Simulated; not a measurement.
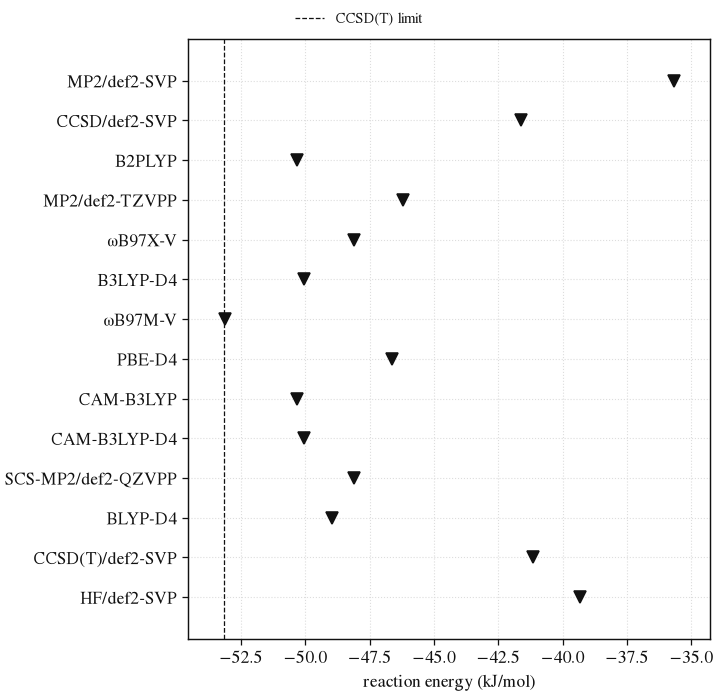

Electronic reaction energy of C₂H₆S (CSC) + CF₃ (F[C](F)F) [doublet] → C₂H₅S ([CH2]SC) [doublet] + CHF₃ (FC(F)F) (SMILES in brackets) at several levels (functionals in def2-TZVPP unless a basis is named), isolated molecules at PBE0-D4 triple-zeta geometries, minima by their frequencies, no zero-point or thermal terms. The line is frozen-core CCSD(T) at the basis limit (MP2 extrapolated from triple and quadruple zeta, plus CCSD(T) less MP2 in a smaller set). B2PLYP holds a correlation term that converges slowly with the basis, so part of the distance to the limit is basis error. No dispersion term is added to B2PLYP and CAM-B3LYP. The distance of MP2/def2-SVP, CCSD/def2-SVP, MP2/def2-TZVPP, SCS-MP2/def2-QZVPP, CCSD(T)/def2-SVP and HF/def2-SVP to the limit includes basis error.

### Which level comes closest to the line (CCSD(T) limit), and which misses most?

Closest ωB97M-V (−53.1 kJ/mol), against −53.2 kJ/mol; farthest MP2/def2-SVP (−35.7 kJ/mol).

### What range do the values span, the line included?

From −53.2 kJ/mol (CCSD(T) limit) to −35.7 kJ/mol (MP2/def2-SVP).
